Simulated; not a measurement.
# HfSnO4: the cell at several levels of theory, part 3 of 3

The system is HfSnO4 built on the rutile host prototype, a generated structure that needn't be the ground state.

Plane waves.

### Step 4. Relaxation with PBEsol

The cell of step 2 is the starting point.

File input.yaml:

```yaml
crystal:
  lattice:
    - [3.429120397, -3.454973253, 0.0]
    - [3.429120397, 3.454973253, 0.0]
    - [0.0, 0.0, 3.227708673]
  atoms:
    - { symbol: Sn, position: [0.5, 0.5, 0.5] }
    - { symbol: Hf, position: [0.0, 0.0, 0.0] }
    - { symbol: O, position: [0.1943625678, 0.1943625678, 0.5] }
    - { symbol: O, position: [0.8056374322, 0.8056374322, 0.5] }
    - { symbol: O, position: [0.6943717291, 0.3056282709, 0.0] }
    - { symbol: O, position: [0.3056282709, 0.6943717291, 0.0] }
kpoints:
  mp_grid: { grid: [6, 6, 8] }
hamiltonian:
  xc: pbesol
scf:
  occupations: { method: fermi_dirac, width: 0.02 }
relax:
  f_tol: 0.005
  cell: {}
```

Started as:

```
dft run input.yaml --threads 2 --pin off --max-ram 18432MiB --backend cpu --events-out ev --progress --plain --runs-dir out
```

Output:

```text
Engine: dft, x86_64-unknown-linux-gnu
Pseudopotentials: kind: paw
Pseudopotential: Sn, paw, valence charge 14, recommended cutoff 420 eV (normal), Sn.paw
Pseudopotential: Hf, paw, valence charge 26, recommended cutoff 420 eV (normal), Hf.paw
Pseudopotential: O, paw, valence charge 6, recommended cutoff 420 eV (normal), O.paw
Functional definition: PBEsol
  exchange = pbesol_x
  correlation = pbesol_c
Crystal: 6 atoms, lattice volume = 76.481 Å³
Basis set: ecut = 420 eV, 1495 PW (Γ), exchange–correlation on 72×72×48 points (8 copies of the dense FFT grid, shifted against one another)
Bands: 39, of which v1, the nominal top of the filled ones, is band 32 counted from 1 (31 counted from 0)
Symmetry: 8 space group operations
Space group: Cmmm (ITA 65), of the structure as read, at distance tolerance 4.2e-5 Å
k-points: 65 of 288
Non-local potential: Sn, projectors of the file, l = 0: 2, l = 1: 2, l = 2: 2, l = 3: 2
Non-local potential: Hf, projectors of the file, l = 0: 3, l = 1: 2, l = 2: 2, l = 3: 3
Non-local potential: O, projectors of the file, l = 0: 2, l = 1: 2, l = 2: 1
PAW form: soft (Blöchl's): semilocal exchange-correlation on the pseudo side does not see the compensation charge
PAW frozen core: Sn, regenerated for the run's functional, and the local potential with it (the file was generated under x = pbe(κ = 0.804, μ = 0.2195149727645171), c = pbe(β = 0.06672455060314922))
PAW frozen core: Hf, regenerated for the run's functional, and the local potential with it (the file was generated under x = pbe(κ = 0.804, μ = 0.2195149727645171), c = pbe(β = 0.06672455060314922))
PAW frozen core: O, regenerated for the run's functional, and the local potential with it (the file was generated under x = pbe(κ = 0.804, μ = 0.2195149727645171), c = pbe(β = 0.06672455060314922))
PAW one-centre angular grid: Sn, 590 points (default); XC on 64 Gauss nodes
PAW one-centre angular grid: Hf, 590 points (default); XC on 64 Gauss nodes
PAW one-centre angular grid: O, 110 points (default); XC on 64 Gauss nodes
Initial density: superposition of atomic densities (neutral atoms: chi_scale 0, normalization atom), corrected by the library's trained network
Initial wavefunctions: pseudopotential atomic-orbital guess
Functional: x = pbesol(κ = 0.804, μ = 0.12345679012345678), c = pbesol(β = 0.046)
SCF iter   1: F=—  HF=-23796.626078 eV  |F-HF|=—  |Δ(HF+E_count)|=         —  Δρ=1.69e-2  dr2=1.85e-1  ethr=1.77e-3  ⟨swp⟩=6.3  Hψ=9795  notcnv=0  defer=2
preconditioner: auto → Resta (q_TF=auto, 2.648 Å⁻¹)  ε∞=4.4  [insulator: Δε(μ)=1.910 eV  Ē_g=18.213 eV  σ=0.020 eV  W_gap=1.00  n_scr=22 (ndim 8)  ℏωp=33.4 eV  f_vac=0.068  D(μ)=0.00/eV (n_scr^D=0)  ε∞_Penn≈4.4]
SCF iter   2: F=—  HF=-23796.578698 eV  |F-HF|=—  |Δ(HF+E_count)|=   4.74e-2  Δρ=3.00e-3  dr2=3.59e-3  ethr=2.90e-4  ⟨swp⟩=2.0  Hψ=4350  notcnv=0  defer=165
SCF iter   3: F=—  HF=-23796.577952 eV  |F-HF|=—  |Δ(HF+E_count)|=   7.46e-4  Δρ=1.32e-3  dr2=1.02e-3  ethr=5.61e-6  ⟨swp⟩=2.0  Hψ=4364  notcnv=0  defer=165
SCF iter   4: F=—  HF=-23796.578000 eV  |F-HF|=—  |Δ(HF+E_count)|=   4.77e-5  Δρ=5.08e-4  dr2=1.83e-4  ethr=1.59e-6  ⟨swp⟩=2.0  Hψ=4044  notcnv=0  defer=165
SCF iter   5: F=—  HF=-23796.577938 eV  |F-HF|=—  |Δ(HF+E_count)|=   6.23e-5  Δρ=1.61e-4  dr2=1.98e-5  ethr=2.85e-7  ⟨swp⟩=2.1  Hψ=4187  notcnv=0  defer=165
SCF iter   6: F=—  HF=-23796.577925 eV  |F-HF|=—  |Δ(HF+E_count)|=   1.22e-5  Δρ=5.41e-5  dr2=2.21e-6  ethr=3.10e-8  ⟨swp⟩=2.0  Hψ=3431  notcnv=0  defer=165
SCF iter   7: F=—  HF=-23796.577927 eV  |F-HF|=—  |Δ(HF+E_count)|=   1.63e-6  Δρ=4.02e-5  dr2=1.05e-6  ethr=3.45e-9  ⟨swp⟩=2.0  Hψ=4450  notcnv=0  defer=165
SCF iter   8: F=-23796.577927 eV  HF=-23796.577927 eV  |F-HF|=3.22e-9  |Δ(HF+E_count)|=   1.14e-7  Δρ=8.31e-6  dr2=4.37e-8  ethr=1.56e-10  ⟨swp⟩=4.0  Hψ=11214  notcnv=0
SCF 1 converged in 8 iterations: F = -23796.577927 eV  dr2 = 4.37e-8
relax step   1: F+E_penalty+E_count = -23796.57792692 eV  Δ(F+E_penalty+E_count) = +0.000e0 eV  max|allowed force component| = 9.948e-2 eV/Å  Δτ_max = 0.0000 Å  P = -6.014 GPa  Ω = 76.481 Å³  (8 SCF iters, dr2 threshold 1.00e-7 eV, accepted)
Crystal: 6 atoms, lattice volume = 73.974 Å³
Basis set: ecut = 420 eV, 1435 PW (Γ), exchange–correlation on 72×72×48 points (8 copies of the dense FFT grid, shifted against one another)
Initial density: handed on by an earlier stage of this run
Initial wavefunctions: those handed on with the density
iter 1 solved again at ethr=4.70e-5 eV; its pass at ethr=3.10e-3 eV (dr2=3.01e-2 eV) is discarded
SCF iter   1: F=—  HF=-23796.641736 eV  |F-HF|=—  |Δ(HF+E_count)|=         —  Δρ=5.12e-3  dr2=3.03e-2  ethr=4.70e-5  ⟨swp⟩=2.6  Hψ=12836  notcnv=0
preconditioner: auto → Resta (q_TF=auto, 2.663 Å⁻¹)  ε∞=4.4  [insulator: Δε(μ)=2.330 eV  Ē_g=18.485 eV  σ=0.020 eV  W_gap=1.00  n_scr=22 (ndim 8)  ℏωp=34.0 eV  f_vac=0.053  D(μ)=0.00/eV (n_scr^D=0)  ε∞_Penn≈4.4]
SCF iter   2: F=—  HF=-23796.633660 eV  |F-HF|=—  |Δ(HF+E_count)|=   8.08e-3  Δρ=2.01e-3  dr2=6.57e-3  ethr=4.70e-5  ⟨swp⟩=2.3  Hψ=3681  notcnv=0
SCF iter   3: F=—  HF=-23796.631646 eV  |F-HF|=—  |Δ(HF+E_count)|=   2.01e-3  Δρ=8.50e-4  dr2=7.49e-4  ethr=1.03e-5  ⟨swp⟩=2.2  Hψ=4247  notcnv=0
SCF iter   4: F=—  HF=-23796.631465 eV  |F-HF|=—  |Δ(HF+E_count)|=   1.80e-4  Δρ=3.44e-4  dr2=1.09e-4  ethr=1.17e-6  ⟨swp⟩=2.0  Hψ=4614  notcnv=0
SCF iter   5: F=—  HF=-23796.631514 eV  |F-HF|=—  |Δ(HF+E_count)|=   4.82e-5  Δρ=1.95e-4  dr2=2.61e-5  ethr=1.70e-7  ⟨swp⟩=2.0  Hψ=3842  notcnv=0
SCF iter   6: F=—  HF=-23796.631495 eV  |F-HF|=—  |Δ(HF+E_count)|=   1.91e-5  Δρ=4.79e-5  dr2=1.37e-6  ethr=4.08e-8  ⟨swp⟩=2.0  Hψ=4607  notcnv=0
SCF iter   7: F=-23796.631496 eV  HF=-23796.631496 eV  |F-HF|=6.61e-9  |Δ(HF+E_count)|=   1.14e-6  Δρ=2.52e-5  dr2=4.50e-7  ethr=9.37e-10  ⟨swp⟩=5.0  Hψ=9514  notcnv=0
SCF 2 converged in 7 iterations: F = -23796.631496 eV  dr2 = 4.50e-7
relax step   2: F+E_penalty+E_count = -23796.63149571 eV  Δ(F+E_penalty+E_count) = -5.357e-2 eV  max|allowed force component| = 1.308e-1 eV/Å  Δτ_max = 0.0023 Å  P = +0.953 GPa  Ω = 73.974 Å³  energy of the carried Pulay correction = +1.275e-2 eV  (7 SCF iters, dr2 threshold 6.00e-7 eV, accepted)
Crystal: 6 atoms, lattice volume = 74.276 Å³
Basis set: ecut = 420 eV, 1443 PW (Γ), exchange–correlation on 72×72×48 points (8 copies of the dense FFT grid, shifted against one another)
iter 1 solved again at ethr=1.35e-6 eV; its pass at ethr=3.10e-3 eV (dr2=8.67e-4 eV) is discarded
SCF iter   1: F=—  HF=-23796.631599 eV  |F-HF|=—  |Δ(HF+E_count)|=         —  Δρ=7.21e-4  dr2=7.90e-4  ethr=1.35e-6  ⟨swp⟩=2.5  Hψ=12539  notcnv=0
preconditioner: auto → Resta (q_TF=auto, 2.661 Å⁻¹)  ε∞=4.4  [insulator: Δε(μ)=2.288 eV  Ē_g=18.432 eV  σ=0.020 eV  W_gap=1.00  n_scr=22 (ndim 8)  ℏωp=33.9 eV  f_vac=0.060  D(μ)=0.00/eV (n_scr^D=0)  ε∞_Penn≈4.4]
SCF iter   2: F=—  HF=-23796.631407 eV  |F-HF|=—  |Δ(HF+E_count)|=   1.92e-4  Δρ=3.31e-4  dr2=1.74e-4  ethr=1.23e-6  ⟨swp⟩=2.4  Hψ=3368  notcnv=0
SCF iter   3: F=—  HF=-23796.631348 eV  |F-HF|=—  |Δ(HF+E_count)|=   5.95e-5  Δρ=1.62e-4  dr2=2.28e-5  ethr=2.72e-7  ⟨swp⟩=2.0  Hψ=3768  notcnv=0
SCF iter   4: F=—  HF=-23796.631338 eV  |F-HF|=—  |Δ(HF+E_count)|=   9.78e-6  Δρ=5.22e-5  dr2=2.49e-6  ethr=3.56e-8  ⟨swp⟩=2.0  Hψ=4611  notcnv=0
SCF iter   5: F=—  HF=-23796.631339 eV  |F-HF|=—  |Δ(HF+E_count)|=   8.05e-7  Δρ=3.71e-5  dr2=7.90e-7  ethr=9.37e-10  ⟨swp⟩=5.0  Hψ=9531  notcnv=0
SCF iter   6: F=-23796.631338 eV  HF=-23796.631338 eV  |F-HF|=2.54e-9  |Δ(HF+E_count)|=   2.17e-7  Δρ=8.80e-6  dr2=4.40e-8  ethr=9.37e-10  ⟨swp⟩=4.9  Hψ=8754  notcnv=0
SCF 3 converged in 6 iterations: F = -23796.631338 eV  dr2 = 4.40e-8
relax step   3: F+E_penalty+E_count = -23796.63133831 eV  Δ(F+E_penalty+E_count) = +1.574e-4 eV  max|allowed force component| = 1.496e-2 eV/Å  Δτ_max = 0.0031 Å  P = -0.036 GPa  Ω = 74.276 Å³  energy of the carried Pulay correction = +1.119e-2 eV  (6 SCF iters, dr2 threshold 6.00e-7 eV, accepted)
Crystal: 6 atoms, lattice volume = 74.263 Å³
iter 1 solved again at ethr=4.29e-9 eV; its pass at ethr=3.10e-3 eV (dr2=2.74e-6 eV) is discarded
SCF iter   1: F=—  HF=-23796.631428 eV  |F-HF|=—  |Δ(HF+E_count)|=         —  Δρ=7.21e-5  dr2=2.14e-6  ethr=4.29e-9  ⟨swp⟩=2.6  Hψ=12201  notcnv=0
preconditioner: auto → Resta (q_TF=auto, 2.661 Å⁻¹)  ε∞=4.4  [insulator: Δε(μ)=2.290 eV  Ē_g=18.436 eV  σ=0.020 eV  W_gap=1.00  n_scr=22 (ndim 8)  ℏωp=33.9 eV  f_vac=0.060  D(μ)=0.00/eV (n_scr^D=0)  ε∞_Penn≈4.4]
SCF iter   2: F=—  HF=-23796.631425 eV  |F-HF|=—  |Δ(HF+E_count)|=   3.46e-6  Δρ=3.09e-5  dr2=4.57e-7  ethr=3.34e-9  ⟨swp⟩=2.0  Hψ=3283  notcnv=0
SCF iter   3: F=—  HF=-23796.631424 eV  |F-HF|=—  |Δ(HF+E_count)|=   5.30e-8  Δρ=1.72e-5  dr2=1.38e-7  ethr=7.14e-10  ⟨swp⟩=2.2  Hψ=3398  notcnv=0
SCF iter   4: F=-23796.631424 eV  HF=-23796.631424 eV  |F-HF|=1.94e-9  |Δ(HF+E_count)|=   1.01e-8  Δρ=2.64e-6  dr2=4.11e-9  ethr=5.93e-11  ⟨swp⟩=3.0  Hψ=10481  notcnv=0
SCF 4 converged in 4 iterations: F = -23796.631424 eV  dr2 = 4.11e-9
relax step   4: F+E_penalty+E_count = -23796.63142445 eV  Δ(F+E_penalty+E_count) = -8.614e-5 eV  max|allowed force component| = 4.257e-3 eV/Å  Δτ_max = 0.0005 Å  P = -0.007 GPa  Ω = 74.263 Å³  energy of the carried Pulay correction = +1.126e-2 eV  (4 SCF iters, dr2 threshold 3.79e-8 eV, accepted)
Initial wavefunctions: pseudopotential atomic-orbital guess (no wavefunctions were taken with the density)
iter 1 solved again at ethr=3.56e-8 eV; its pass at ethr=3.10e-3 eV (dr2=2.28e-5 eV) is discarded
SCF iter   1: F=—  HF=-23796.621894 eV  |F-HF|=—  |Δ(HF+E_count)|=         —  Δρ=2.48e-4  dr2=6.46e-6  ethr=3.56e-8  ⟨swp⟩=3.9  Hψ=17313  notcnv=0
preconditioner: auto → Resta (q_TF=auto, 2.661 Å⁻¹)  ε∞=4.4  [insulator: Δε(μ)=2.289 eV  Ē_g=18.436 eV  σ=0.020 eV  W_gap=1.00  n_scr=22 (ndim 8)  ℏωp=33.9 eV  f_vac=0.060  D(μ)=0.00/eV (n_scr^D=0)  ε∞_Penn≈4.4]
SCF iter   2: F=—  HF=-23796.621894 eV  |F-HF|=—  |Δ(HF+E_count)|=   1.65e-7  Δρ=1.22e-4  dr2=2.16e-6  ethr=1.01e-8  ⟨swp⟩=2.0  Hψ=3993  notcnv=0
SCF iter   3: F=—  HF=-23796.621894 eV  |F-HF|=—  |Δ(HF+E_count)|=   1.58e-7  Δρ=5.42e-5  dr2=2.85e-7  ethr=3.38e-9  ⟨swp⟩=2.0  Hψ=3331  notcnv=0
SCF iter   4: F=—  HF=-23796.621895 eV  |F-HF|=—  |Δ(HF+E_count)|=   4.49e-7  Δρ=5.56e-6  dr2=1.35e-8  ethr=4.45e-10  ⟨swp⟩=2.0  Hψ=4030  notcnv=0
SCF iter   5: F=—  HF=-23796.621895 eV  |F-HF|=—  |Δ(HF+E_count)|=   1.34e-8  Δρ=1.55e-6  dr2=9.16e-10  ethr=2.11e-11  ⟨swp⟩=2.0  Hψ=4615  notcnv=0
SCF iter   6: F=—  HF=-23796.621895 eV  |F-HF|=—  |Δ(HF+E_count)|=  8.59e-10  Δρ=5.26e-7  dr2=1.42e-10  ethr=1.43e-12  ⟨swp⟩=2.0  Hψ=4611  notcnv=0
SCF iter   7: F=-23796.621895 eV  HF=-23796.621895 eV  |F-HF|=3.64e-11  |Δ(HF+E_count)|=  1.46e-11  Δρ=2.50e-7  dr2=3.78e-11  ethr=1.00e-12  ⟨swp⟩=5.0  Hψ=9141  notcnv=0
SCF 5 converged in 7 iterations: F = -23796.621895 eV  dr2 = 3.78e-11
relax step   5: F+E_penalty+E_count = -23796.62189473 eV  Δ(F+E_penalty+E_count) = +9.530e-3 eV  max|allowed force component| = 4.389e-3 eV/Å  Δτ_max = 0.0000 Å  P = -0.228 GPa  Ω = 74.263 Å³  stress off target by 2.53e-1 GPa  SCF on the basis re-selected at this cell (its energy is not comparable with the rows above)  (7 SCF iters)
basis re-selected at this cell: Δ(F+E_penalty+E_count) = +9.530e-3 eV, ΔP = -0.221 GPa vs the last step (what re-selecting the basis moved, of the pressure what is left beyond the Pulay correction that the steps carried, after the strain that the cell walked since its last selection, with what the two solves' SCF thresholds leave and, on support functions, any second-order correction that the steps lacked; it is no measure of the basis error at this ecutwfc). This SCF's stress stands 2.53e-1 GPa from its target on what of the cell is left free (relax.cell.stress_tol is 5.00e-2 GPa) and its largest allowed force component is 4.39e-3 eV/Å (relax.f_tol is 5.00e-3 eV/Å): not within both, so this SCF does not close the relaxation
Crystal: 6 atoms, lattice volume = 74.173 Å³
iter 1 solved again at ethr=5.61e-8 eV; its pass at ethr=3.10e-3 eV (dr2=3.59e-5 eV) is discarded
SCF iter   1: F=—  HF=-23796.622430 eV  |F-HF|=—  |Δ(HF+E_count)|=         —  Δρ=2.04e-4  dr2=3.26e-5  ethr=5.61e-8  ⟨swp⟩=2.0  Hψ=12559  notcnv=0
preconditioner: auto → Resta (q_TF=auto, 2.662 Å⁻¹)  ε∞=4.4  [insulator: Δε(μ)=2.299 eV  Ē_g=18.443 eV  σ=0.020 eV  W_gap=1.00  n_scr=22 (ndim 8)  ℏωp=33.9 eV  f_vac=0.059  D(μ)=0.00/eV (n_scr^D=0)  ε∞_Penn≈4.4]
SCF iter   2: F=—  HF=-23796.622420 eV  |F-HF|=—  |Δ(HF+E_count)|=   1.04e-5  Δρ=8.03e-5  dr2=6.55e-6  ethr=5.10e-8  ⟨swp⟩=2.0  Hψ=3276  notcnv=0
SCF iter   3: F=—  HF=-23796.622418 eV  |F-HF|=—  |Δ(HF+E_count)|=   1.71e-6  Δρ=3.44e-5  dr2=1.13e-6  ethr=1.02e-8  ⟨swp⟩=2.9  Hψ=4547  notcnv=0
SCF iter   4: F=-23796.622418 eV  HF=-23796.622418 eV  |F-HF|=1.90e-8  |Δ(HF+E_count)|=   1.79e-7  Δρ=1.11e-5  dr2=1.10e-7  ethr=2.50e-10  ⟨swp⟩=3.1  Hψ=10734  notcnv=0
SCF 6 converged in 4 iterations: F = -23796.622418 eV  dr2 = 1.10e-7
relax step   6: F+E_penalty+E_count = -23796.62241799 eV  Δ(F+E_penalty+E_count) = -5.233e-4 eV  max|allowed force component| = 7.176e-3 eV/Å  Δτ_max = 0.0003 Å  P = +0.006 GPa  Ω = 74.173 Å³  energy of the carried Pulay correction = +4.578e-4 eV  (4 SCF iters, dr2 threshold 1.60e-7 eV, accepted)
Crystal: 6 atoms, lattice volume = 74.174 Å³
iter 1 solved again at ethr=8.73e-10 eV; its pass at ethr=3.10e-3 eV (dr2=5.59e-7 eV) is discarded
SCF iter   1: F=—  HF=-23796.622414 eV  |F-HF|=—  |Δ(HF+E_count)|=         —  Δρ=3.78e-5  dr2=5.69e-7  ethr=8.73e-10  ⟨swp⟩=3.0  Hψ=13395  notcnv=0
preconditioner: auto → Resta (q_TF=auto, 2.662 Å⁻¹)  ε∞=4.4  [insulator: Δε(μ)=2.298 eV  Ē_g=18.443 eV  σ=0.020 eV  W_gap=1.00  n_scr=22 (ndim 8)  ℏωp=33.9 eV  f_vac=0.059  D(μ)=0.00/eV (n_scr^D=0)  ε∞_Penn≈4.4]
SCF iter   2: F=—  HF=-23796.622412 eV  |F-HF|=—  |Δ(HF+E_count)|=   1.97e-6  Δρ=2.01e-5  dr2=1.54e-7  ethr=8.73e-10  ⟨swp⟩=2.0  Hψ=3056  notcnv=0
SCF iter   3: F=—  HF=-23796.622412 eV  |F-HF|=—  |Δ(HF+E_count)|=   1.63e-8  Δρ=7.07e-6  dr2=2.94e-8  ethr=2.41e-10  ⟨swp⟩=2.0  Hψ=3611  notcnv=0
SCF iter   4: F=-23796.622412 eV  HF=-23796.622412 eV  |F-HF|=2.26e-10  |Δ(HF+E_count)|=  3.31e-10  Δρ=1.90e-6  dr2=2.32e-9  ethr=5.03e-12  ⟨swp⟩=3.5  Hψ=10753  notcnv=0
SCF 7 converged in 4 iterations: F = -23796.622412 eV  dr2 = 2.32e-9
relax step   7: F+E_penalty+E_count = -23796.62241171 eV  Δ(F+E_penalty+E_count) = +6.279e-6 eV  max|allowed force component| = 1.146e-3 eV/Å  Δτ_max = 0.0003 Å  P = +0.006 GPa  Ω = 74.174 Å³  energy of the carried Pulay correction = +4.481e-4 eV  (4 SCF iters, dr2 threshold 3.22e-9 eV, accepted)
iter 1 solved again at ethr=2.48e-8 eV; its pass at ethr=3.10e-3 eV (dr2=1.59e-5 eV) is discarded
SCF iter   1: F=—  HF=-23796.622012 eV  |F-HF|=—  |Δ(HF+E_count)|=         —  Δρ=1.05e-5  dr2=1.27e-8  ethr=2.48e-8  ⟨swp⟩=4.0  Hψ=17418  notcnv=0
SCF iter   2: F=—  HF=-23796.622011 eV  |F-HF|=—  |Δ(HF+E_count)|=   1.06e-6  Δρ=5.32e-6  dr2=4.43e-9  ethr=1.98e-11  ⟨swp⟩=2.8  Hψ=5053  notcnv=0
SCF iter   3: F=—  HF=-23796.622011 eV  |F-HF|=—  |Δ(HF+E_count)|=   4.58e-9  Δρ=1.77e-6  dr2=5.51e-10  ethr=6.92e-12  ⟨swp⟩=2.9  Hψ=4813  notcnv=0
SCF iter   4: F=—  HF=-23796.622011 eV  |F-HF|=—  |Δ(HF+E_count)|=  4.87e-10  Δρ=2.25e-7  dr2=4.74e-11  ethr=1.00e-12  ⟨swp⟩=3.1  Hψ=10946  notcnv=0
SCF iter   5: F=-23796.622011 eV  HF=-23796.622011 eV  |F-HF|=3.64e-12  |Δ(HF+E_count)|=  7.28e-12  Δρ=1.47e-7  dr2=2.28e-11  ethr=1.00e-12  ⟨swp⟩=4.2  Hψ=8485  notcnv=0
SCF 8 converged in 5 iterations: F = -23796.622011 eV  dr2 = 2.28e-11
relax step   8: F+E_penalty+E_count = -23796.62201076 eV  Δ(F+E_penalty+E_count) = +4.009e-4 eV  max|allowed force component| = 1.153e-3 eV/Å  Δτ_max = 0.0000 Å  P = +0.001 GPa  Ω = 74.174 Å³  stress off target by 1.83e-2 GPa  SCF on the basis re-selected at this cell (its energy is not comparable with the rows above)  (5 SCF iters)
basis re-selected at this cell: Δ(F+E_penalty+E_count) = +4.009e-4 eV, ΔP = -0.005 GPa vs the last step (what re-selecting the basis moved, of the pressure what is left beyond the Pulay correction that the steps carried, after the strain that the cell walked since its last selection, with what the two solves' SCF thresholds leave and, on support functions, any second-order correction that the steps lacked; it is no measure of the basis error at this ecutwfc). This SCF's stress stands 1.83e-2 GPa from its target on what of the cell is left free (relax.cell.stress_tol is 5.00e-2 GPa) and its largest allowed force component is 1.15e-3 eV/Å (relax.f_tol is 5.00e-3 eV/Å): within both
SCF converged after 5 iterations
Free energy (F): -23796.622011 eV
Harris-Foulkes:  -23796.622011 eV  (|F-HF|=3.64e-12)
Internal energy: -23796.622011 eV  (E = F + TS)
E sigma→0 (E₀):  -23796.622011 eV
Fermi energy:    11.849638 eV
--- Per-component energies (eV) ---
  E_band       = -151.915140
  E_kinetic    = 1310.107098
  E_local      = -8371.784482  (includes V_loc(G=0)·N_el)
  E_nonlocal   = -1070.774372
  E_hartree    = 3904.320563
  E_xc         = -964.650119
  E_vxc        = -733.009750  (∫ρ·V_xc dr)
  E_paw        = -11493.675320  (= ΣΔE_a)
  E_vpaw       = 904.895605  (= ΣTr[D̂ρ^β])
  E_aug_tail   = 0.009970  (compensation charges beyond the density's cutoff)
  E_ewald      = -7111.852433
  E_core_change = 1.677083  (= ΣΔE_core)
  E_smearing   = -0.000000  (= −TS)
  E_closure    = -0.000000  (closes the sum)
  Σ components = -23796.622011   (vs F -23796.622011, Δ=0.00e0)
--- Forces (eV/Å), atoms counted from 1 ---
  atom   1  Sn     0.00000000    -0.00000000     0.00000000
  atom   2  Hf     0.00000000     0.00000000     0.00000000
  atom   3  O     -0.00115340    -0.00000000     0.00000000
  atom   4  O      0.00115340     0.00000000     0.00000000
  atom   5  O     -0.00000000    -0.00013190     0.00000000
  atom   6  O      0.00000000     0.00013190     0.00000000
  max |Σ_I F_I| component: 6.94e-18 eV/Å
--- Stress (GPa, compression-positive) ---
       -0.005472      -0.000000       0.000000
       -0.000000      -0.009335      -0.000000
        0.000000      -0.000000       0.018341
  P = ⅓ Tr σ = 0.0012 GPa (0.012 kbar)
--- Relaxed structure (6 steps of the walk, 6 accepted, 2 SCFs on fresh bases) ---
  F+E_penalty+E_count = -23796.62201076 eV   max|allowed force component| = 1.153e-3 eV/Å   (the final SCF, on the basis selected at the relaxed cell)
  cell:  # Å, volume = 74.1744 Å³
    - [3.392364411931788, -3.41808639074254, 0.0]
    - [3.392364411931788, 3.41808639074254, 0.0]
    - [0.0, 0.0, 3.1984408834758304]
  atoms:
    - { symbol: Sn, position: [0.5, 0.5, 0.5] }
    - { symbol: Hf, position: [-1.0539166967657647e-20, -1.0539166967657647e-20, 0.0] }
    - { symbol: O, position: [0.19482242027858657, 0.19482242027858657, 0.5] }
    - { symbol: O, position: [0.8051775797214136, 0.8051775797214136, 0.5] }
    - { symbol: O, position: [0.694463191097846, 0.305536808902154, 0.0] }
    - { symbol: O, position: [0.305536808902154, 0.694463191097846, 0.0] }
```

It took 26 s on 2 threads of AMD EPYC 7R13 (Zen 3), shared host; peak memory 0.62 GiB.

The path of the relaxation:

| step | energy change (meV/atom) | largest force (eV/Å) | pressure (GPa) | volume (Å³/atom) |
| --- | --- | --- | --- | --- |
| 1 | 0.0 | 0.0995 | -6.01 | 12.747 |
| 2 | -8.9 | 0.1308 | 0.95 | 12.329 |
| 3 | -8.9 | 0.0150 | -0.04 | 12.379 |
| 4 | -8.9 | 0.0043 | -0.01 | 12.377 |
| 5 | -7.3 | 0.0044 | -0.23 | 12.377 |
| 6 | -7.4 | 0.0072 | 0.01 | 12.362 |
| 7 | -7.4 | 0.0011 | 0.01 | 12.362 |
| 8 | -7.3 | 0.0012 | 0.00 | 12.362 |

Steps 5, 8 solve the same cell on a plane-wave basis chosen anew, so the energy can jump there without a move.

The table lists every geometry solved, with passes on a fresh basis, whose energies don't compare exactly with the rows above.

|  | before | after | change |
| --- | --- | --- | --- |
| a (Å) | 6.858 | 6.785 | -1.07 % |
| b (Å) | 6.910 | 6.836 | -1.07 % |
| c (Å) | 3.228 | 3.198 | -0.91 % |
| volume (Å³/atom) | 12.747 | 12.362 | -3.02 % |
| shortest distance (Å) | 2.093 | 2.071 | -1.08 % |
| space group | Cmmm | Cmmm | same |

### Step 5. Results

This closing draws on all 3 parts.

```
 level  a (Å)  b (Å)  c (Å)  volume (Å³/atom)  space group  SCF geometries
   PBE  6.858  6.910  3.228            12.747         Cmmm               9
r2SCAN  6.779  6.830  3.201            12.353         Cmmm               6
PBEsol  6.785  6.836  3.198            12.362         Cmmm               8
```

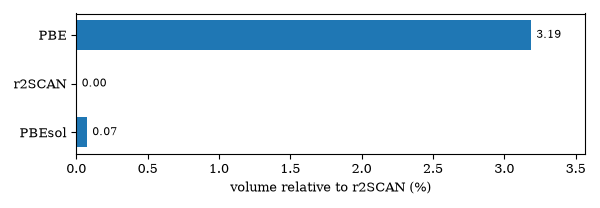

Relaxed volume of each level against r2SCAN.

From the start to the first minimum the volume moved by -9.0 %. r2SCAN gives the smallest cell and PBE the largest; they differ by 3.2 % in volume, a mean of 1.1 % in length.
